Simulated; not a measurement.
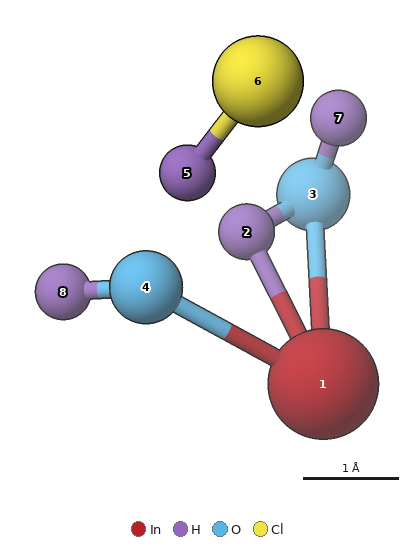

Fig. 1: The starting structure (ball-and-stick view, seen at a tilt; atoms are numbered from 1 in the order of the input). Sticks mark near contacts.

## InH4ClO2: geometry relaxation (part 1 of 2)

InH4ClO2, computed with RKS BHLYP-D4/def2-mTZVP.

It belongs to a series of runs on one base structure; here: end point A relaxed. Figures and captions count atoms from 1; the log counts them from 0 in places.

## The input
```yaml
crystal:
  periodic: [false, false, false]
  atoms:
    - { symbol: In, position_ang: [1.846794, -0.320347, 0.608576] }
    - { symbol: H, position_ang: [0.117857, -0.680322, 0.040137] }
    - { symbol: O, position_ang: [0.29756, -1.335352, -0.691763] }
    - { symbol: O, position_ang: [-0.150357, 0.39803, 1.13355] }
    - { symbol: H, position_ang: [-0.610096, 1.104621, -0.079852] }
    - { symbol: Cl, position_ang: [-0.696309, 1.631502, -1.322516] }
    - { symbol: H, position_ang: [-0.031447, -0.899288, -1.48169] }
    - { symbol: H, position_ang: [-0.774, 0.101055, 1.793659] }
basis:
  gaussian: { orbitals: def2-mTZVP }
hamiltonian:
  xc: { name: BHLYP }
  dispersion: d4
relax:
  f_tol: 0.03
  max_steps: 50
```

Command:
```bash
dft run input.yaml --threads 2 --pin off --max-ram 3072MiB --backend cpu --events-out ev --progress --plain --runs-dir out
```

## What the program printed
```
The last accepted step is kept in [file] (removed where the run ends without a failure and the disk answers)
Engine: dft, x86_64-unknown-linux-gnu
Functional definition: BHLYP
  parameter a = 0.5
  exchange = (1 - a)*b88_x + a*exact_x
  correlation = lyp_c
1278 factors; integrals over basis functions are off by at most 5.8e-4 eV
mean field evaluation 1: about -21846.9209 eV, gradient 6.5e1 eV
mean field evaluation 2: about -21841.1552 eV, gradient 8.6e1 eV
mean field evaluation 4: about -21853.9805 eV, gradient 4.5e0 eV
mean field evaluation 8: about -21854.0901 eV, gradient 1.4e-1 eV
mean field evaluation 16: about -21854.0902 eV, gradient 3.3e-5 eV
mean field -21854.09021690 eV, -803.1230022367 hartree, gradient 3.3e-5 eV, S^2 0.000000; 0 other end points of the search recorded, 0 dependent functions left out
the calculation of the forces begins
reference -21854.09038778 eV, -803.1230085165 hartree; 29, 29 occupied and 89, 89 virtual orbitals, 1278 factors
relax step   1: F+E_penalty+E_count = -21854.31648493 eV  Δ(F+E_penalty+E_count) = +0.000e0 eV  max|allowed force component| = 3.575e0 eV/Å  Δτ_max = 0.0000 Å  (27 SCF iters, accepted)
these checks for a lower state are left out or cut short: starts, cluster_reference, orbital_swaps, neighbouring_geometries, increment
1278 factors; integrals over basis functions are off by at most 6.0e-4 eV
mean field -21854.88358295 eV, -803.1521579014 hartree, gradient 3.2e-5 eV, S^2 0.000000; 0 other end points of the search recorded, 0 dependent functions left out
[... from here on the field's lines of each further geometry are left out, up to the last ...]
relax step   2: F+E_penalty+E_count = -21855.11651544 eV  Δ(F+E_penalty+E_count) = -8.000e-1 eV  max|allowed force component| = 8.947e-1 eV/Å  Δτ_max = 0.1966 Å  (31 SCF iters, accepted)
relax step   3: F+E_penalty+E_count = -21855.30795630 eV  Δ(F+E_penalty+E_count) = -1.914e-1 eV  max|allowed force component| = 8.672e-1 eV/Å  Δτ_max = 0.1948 Å  (32 SCF iters, accepted)
relax step   4: F+E_penalty+E_count = -21855.38536224 eV  Δ(F+E_penalty+E_count) = -7.741e-2 eV  max|allowed force component| = 6.325e-1 eV/Å  Δτ_max = 0.1010 Å  (32 SCF iters, accepted)
relax step   5: F+E_penalty+E_count = -21855.47251482 eV  Δ(F+E_penalty+E_count) = -8.715e-2 eV  max|allowed force component| = 9.034e-1 eV/Å  Δτ_max = 0.2000 Å  (31 SCF iters, accepted)
relax step   6: F+E_penalty+E_count = -21855.54143612 eV  Δ(F+E_penalty+E_count) = -6.892e-2 eV  max|allowed force component| = 6.596e-1 eV/Å  Δτ_max = 0.1783 Å  (31 SCF iters, accepted)
relax step   7: F+E_penalty+E_count = -21855.61316309 eV  Δ(F+E_penalty+E_count) = -7.173e-2 eV  max|allowed force component| = 6.576e-1 eV/Å  Δτ_max = 0.1049 Å  (32 SCF iters, accepted)
relax step   8: F+E_penalty+E_count = -21855.68692153 eV  Δ(F+E_penalty+E_count) = -7.376e-2 eV  max|allowed force component| = 8.764e-1 eV/Å  Δτ_max = 0.0808 Å  (31 SCF iters, accepted)
relax step   9: F+E_penalty+E_count = -21855.79481977 eV  Δ(F+E_penalty+E_count) = -1.079e-1 eV  max|allowed force component| = 9.907e-1 eV/Å  Δτ_max = 0.1132 Å  (32 SCF iters, accepted)
relax step  10: F+E_penalty+E_count = -21855.92752197 eV  Δ(F+E_penalty+E_count) = -1.327e-1 eV  max|allowed force component| = 9.853e-1 eV/Å  Δτ_max = 0.1950 Å  (32 SCF iters, accepted)
relax step  11: F+E_penalty+E_count = -21856.15634439 eV  Δ(F+E_penalty+E_count) = -2.288e-1 eV  max|allowed force component| = 8.622e-1 eV/Å  Δτ_max = 0.1961 Å  (32 SCF iters, accepted)
relax step  12: F+E_penalty+E_count = -21856.37010700 eV  Δ(F+E_penalty+E_count) = -2.138e-1 eV  max|allowed force component| = 8.123e-1 eV/Å  Δτ_max = 0.1950 Å  (31 SCF iters, accepted)
relax step  13: F+E_penalty+E_count = -21856.51050186 eV  Δ(F+E_penalty+E_count) = -1.404e-1 eV  max|allowed force component| = 8.322e-1 eV/Å  Δτ_max = 0.1956 Å  (31 SCF iters, accepted)
relax step  14: F+E_penalty+E_count = -21856.58959044 eV  Δ(F+E_penalty+E_count) = -7.909e-2 eV  max|allowed force component| = 8.972e-1 eV/Å  Δτ_max = 0.1951 Å  (31 SCF iters, accepted)
relax step  15: F+E_penalty+E_count = -21856.57982314 eV  Δ(F+E_penalty+E_count) = +9.767e-3 eV  max|allowed force component| = 3.847e-1 eV/Å  Δτ_max = 0.1998 Å  (31 SCF iters, rejected (line search))
relax step  16: F+E_penalty+E_count = -21856.62547759 eV  Δ(F+E_penalty+E_count) = -3.589e-2 eV  max|allowed force component| = 4.433e-1 eV/Å  Δτ_max = 0.0963 Å  (31 SCF iters, accepted)
relax step  17: F+E_penalty+E_count = -21856.63013422 eV  Δ(F+E_penalty+E_count) = -4.657e-3 eV  max|allowed force component| = 5.748e-2 eV/Å  Δτ_max = 0.0873 Å  (30 SCF iters, accepted)
relax step  18: F+E_penalty+E_count = -21856.63297024 eV  Δ(F+E_penalty+E_count) = -2.836e-3 eV  max|allowed force component| = 1.248e-1 eV/Å  Δτ_max = 0.0681 Å  (31 SCF iters, accepted)
relax step  19: F+E_penalty+E_count = -21856.63446806 eV  Δ(F+E_penalty+E_count) = -1.498e-3 eV  max|allowed force component| = 3.887e-1 eV/Å  Δτ_max = 0.1486 Å  (32 SCF iters, accepted)
relax step  20: F+E_penalty+E_count = -21856.63704080 eV  Δ(F+E_penalty+E_count) = -2.573e-3 eV  max|allowed force component| = 2.445e-1 eV/Å  Δτ_max = 0.0413 Å  (31 SCF iters, accepted)
relax step  21: F+E_penalty+E_count = -21856.63902891 eV  Δ(F+E_penalty+E_count) = -1.988e-3 eV  max|allowed force component| = 1.549e-1 eV/Å  Δτ_max = 0.0496 Å  (31 SCF iters, accepted)
relax step  22: F+E_penalty+E_count = -21856.64149486 eV  Δ(F+E_penalty+E_count) = -2.466e-3 eV  max|allowed force component| = 7.915e-2 eV/Å  Δτ_max = 0.0379 Å  (31 SCF iters, accepted)
relax step  23: F+E_penalty+E_count = -21856.64275323 eV  Δ(F+E_penalty+E_count) = -1.258e-3 eV  max|allowed force component| = 1.710e-1 eV/Å  Δτ_max = 0.0720 Å  (31 SCF iters, accepted)
relax step  24: F+E_penalty+E_count = -21856.64382793 eV  Δ(F+E_penalty+E_count) = -1.075e-3 eV  max|allowed force component| = 9.759e-2 eV/Å  Δτ_max = 0.0188 Å  (32 SCF iters, accepted)
relax step  25: F+E_penalty+E_count = -21856.64465641 eV  Δ(F+E_penalty+E_count) = -8.285e-4 eV  max|allowed force component| = 4.299e-2 eV/Å  Δτ_max = 0.0368 Å  (30 SCF iters, accepted)
relax step  26: F+E_penalty+E_count = -21856.64507082 eV  Δ(F+E_penalty+E_count) = -4.144e-4 eV  max|allowed force component| = 6.049e-2 eV/Å  Δτ_max = 0.0441 Å  (31 SCF iters, accepted)
relax step  27: F+E_penalty+E_count = -21856.64535267 eV  Δ(F+E_penalty+E_count) = -2.818e-4 eV  max|allowed force component| = 6.989e-2 eV/Å  Δτ_max = 0.0408 Å  (31 SCF iters, accepted)
relax step  28: F+E_penalty+E_count = -21856.64543400 eV  Δ(F+E_penalty+E_count) = -8.133e-5 eV  max|allowed force component| = 7.577e-2 eV/Å  Δτ_max = 0.0353 Å  (31 SCF iters, accepted)
the calculation of the forces begins
reference -21856.37778611 eV, -803.2070688547 hartree; 29, 29 occupied and 89, 89 virtual orbitals, 1278 factors
relax step  29: F+E_penalty+E_count = -21856.64562775 eV  Δ(F+E_penalty+E_count) = -1.937e-4 eV  max|allowed force component| = 2.593e-2 eV/Å  Δτ_max = 0.0099 Å  (32 SCF iters, accepted)
1278 factors; integrals over basis functions are off by at most 8.4e-4 eV
mean field evaluation 224: about -21856.3776 eV, gradient 3.5e-2 eV
```

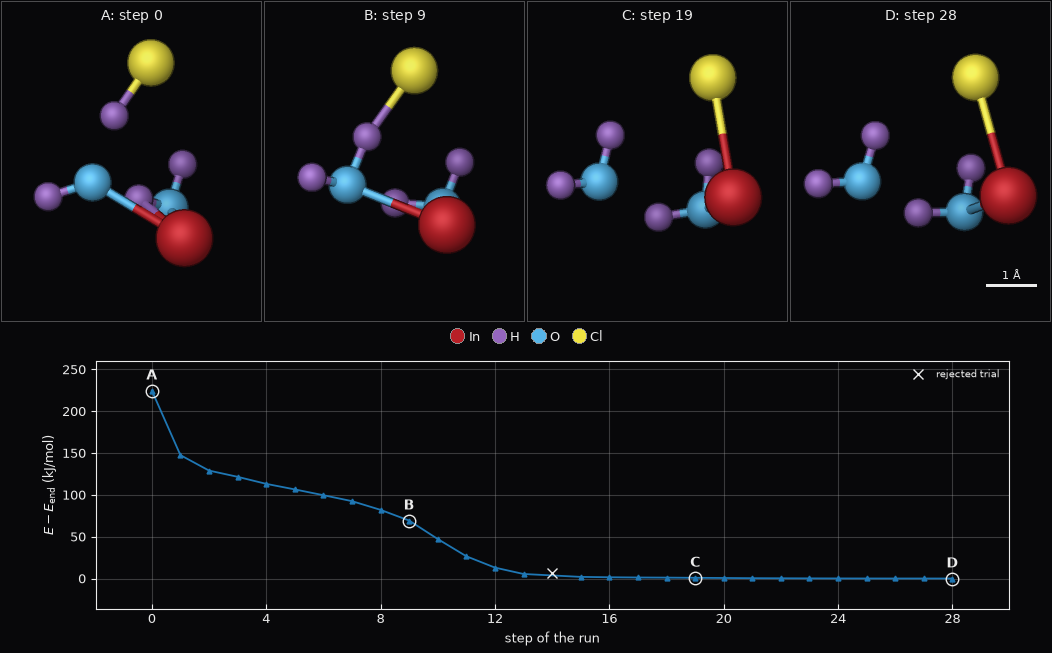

Fig. 2: Frames of the relaxation (ball-and-stick view, seen at a tilt) above the curves, on which the letters mark them (the first geometry is step 0 here and step 1 in the log).

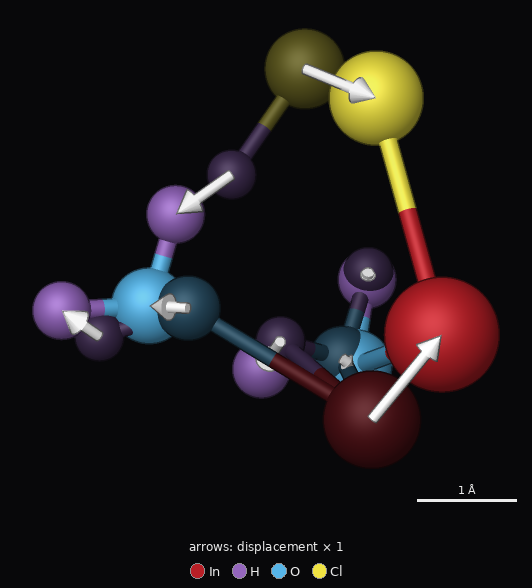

Fig. 3: Start (faint) and end (solid) with the displacements as white arrows, at true length (ball-and-stick view, seen at a tilt). The two geometries are laid on each other by the best rigid fit. In1 moves most after the best rigid fit: 1.13 Å. By element the largest moves are In 1.13 Å, Cl 0.90 Å, H 0.71 Å, O 0.48 Å. Distances before and after: In1–Cl6 3.742 → 2.583 Å, In1–H2 1.855 → 2.862 Å, H5–Cl6 1.352 → 2.349 Å, In1–O4 2.186 → 3.049 Å. New bonds form: In1–Cl6 (3.74 → 2.58 Å), O4–H5 (1.48 → 0.96 Å). Bonds break: H5–Cl6 (1.35 → 2.35 Å), In1–H2 (1.86 → 2.86 Å), In1–O4 (2.19 → 3.05 Å). Among the angles that change: In1–O3–H2 53.7° → 96.4°, In1–O3–H7 120.2° → 99.3°. After 28 geometry steps the energy has fallen by 224.7 kJ/mol. The largest force component goes from 3.6 to 0.026 eV/Å. The line search rejected the trial step at point 14 (counted from 0) and went back. (Atoms are counted from 1 in the order of the input.)

```
mean field -21856.37761907 eV, -803.2070627159 hartree, gradient 4.2e-5 eV, S^2 0.000000; 1 other end points of the search recorded, 0 dependent functions left out
the calculation of the forces begins
reference -21856.37778611 eV, -803.2070688547 hartree; 29, 29 occupied and 89, 89 virtual orbitals, 1278 factors
Total energy: -21856.64579479 eV, -803.2169179921 hartree
Atom 0 at     2.116679     0.294623    -0.207228 Å, force    -0.002865     0.001216    -0.005039 eV/Å
Atom 1 at    -0.274613    -1.269383    -0.049688 Å, force     0.006426     0.009619    -0.018465 eV/Å
Atom 2 at     0.291000    -1.439371    -0.810623 Å, force     0.008688    -0.012085     0.014391 eV/Å
Atom 3 at    -0.562726     0.231971     1.246766 Å, force    -0.002617    -0.007587     0.025609 eV/Å
Atom 4 at    -0.711198     0.960217     0.631998 Å, force    -0.013737     0.007313    -0.000778 eV/Å
Atom 5 at     0.300597     1.740241    -1.339621 Å, force     0.005047    -0.007658     0.009467 eV/Å
Atom 6 at    -0.139023    -0.968838    -1.527678 Å, force    -0.011538     0.006377     0.000739 eV/Å
Atom 7 at    -1.020714     0.450438     2.056175 Å, force     0.010597     0.002804    -0.025926 eV/Å
Dipole moment:    -0.038688    -0.302405     0.584213 e Å
```

## Trajectory as extended XYZ (Å, eV, eV/Å), 26 of the 29 frames kept, from step=1 to step=29
```
8
Properties=species:S:1:pos:R:3:forces:R:3 step=1 energy=-21854.31648
In    1.8468   -0.3203    0.6086    3.5751   0.6971   1.1970
H     0.1179   -0.6803    0.0401   -3.3726  -1.0462  -1.1343
O     0.2976   -1.3354   -0.6918   -0.0078  -0.0364  -0.0282
O    -0.1504    0.3980    1.1336    0.0060   0.0347   0.0483
H    -0.6101    1.1046   -0.0799   -0.1062   0.0504   0.5999
Cl   -0.6963    1.6315   -1.3225   -0.0860   0.3052  -0.6561
H    -0.0314   -0.8993   -1.4817   -0.0005  -0.0061  -0.0159
H    -0.7740    0.1011    1.7937   -0.0081   0.0013  -0.0107
8
Properties=species:S:1:pos:R:3:forces:R:3 step=2 energy=-21855.11652
In    1.9885   -0.2801    0.6748    0.7224   0.2719   0.2911
H    -0.0691   -0.7370    0.0189   -0.7956  -0.8947  -0.8285
O     0.3131   -1.3313   -0.7033   -0.2538   0.5043   0.5386
O    -0.1330    0.3764    1.1205    0.0978  -0.1388  -0.0107
H    -0.6147    1.1366   -0.0672    0.0519   0.0112   0.3309
Cl   -0.7081    1.6467   -1.3330   -0.0892   0.2123  -0.2933
H    -0.0197   -0.9219   -1.5061    0.1677  -0.0933  -0.0419
H    -0.7571    0.1107    1.7956    0.0989   0.1271   0.0138
8
Properties=species:S:1:pos:R:3:forces:R:3 step=3 energy=-21855.30796
In    2.0479   -0.2403    0.6922   -0.2723   0.0982   0.0446
H    -0.2396   -0.8224   -0.0215    0.5933  -0.8345  -0.8672
O     0.3073   -1.3670   -0.6850   -0.6915   0.7858   0.2119
O    -0.1291    0.3330    1.0874   -0.2183  -0.0478   0.3992
H    -0.6045    1.1757   -0.0514    0.0692  -0.0565   0.1364
Cl   -0.7487    1.7136   -1.3158   -0.0117   0.0730  -0.0040
H     0.0885   -0.9591   -1.5350    0.1663  -0.2823   0.3496
H    -0.7218    0.1665    1.8293    0.3650   0.2641  -0.2705
8
Properties=species:S:1:pos:R:3:forces:R:3 step=4 energy=-21855.38536
In    2.0195   -0.2169    0.6987   -0.2450   0.1058   0.0615
H    -0.2622   -0.8928   -0.0766    0.4863  -0.6325  -0.6187
O     0.3289   -1.4150   -0.6957   -0.5766   0.6066   0.1792
O    -0.1482    0.3188    1.0707   -0.2155  -0.0212   0.4467
H    -0.6109    1.2042   -0.0276    0.0713  -0.0956   0.1207
Cl   -0.7692    1.7986   -1.2689    0.0117   0.0165   0.0148
H     0.1365   -1.0432   -1.5638    0.0927  -0.1747   0.1965
H    -0.6944    0.2462    1.8632    0.3751   0.1952  -0.4006
8
Properties=species:S:1:pos:R:3:forces:R:3 step=5 energy=-21855.47252
In    1.9585   -0.1265    0.7785    0.1043  -0.0325  -0.1370
H    -0.2993   -0.9902   -0.1965    0.0143  -0.1989  -0.2491
O     0.3484   -1.4398   -0.7650   -0.0695   0.1215  -0.0616
O    -0.1693    0.3245    1.0439   -0.3459  -0.0781   0.9034
H    -0.5590    1.1399    0.0703    0.0762  -0.3483   0.5749
Cl   -0.7687    1.8027   -1.1444   -0.1300   0.5124  -0.8449
H     0.1392   -1.1516   -1.6584    0.0918  -0.0193   0.2228
H    -0.6498    0.4410    1.8717    0.2587   0.0432  -0.4085
```

The BHLYP-D4/def2-mTZVP relaxation behind this (8 atoms in its input) took 70 s of wall time on 2 threads of Intel Xeon 6975P-C (Granite Rapids), with a peak memory of 0.3 GiB. The host was shared, so the time is rough. The program was a development build.
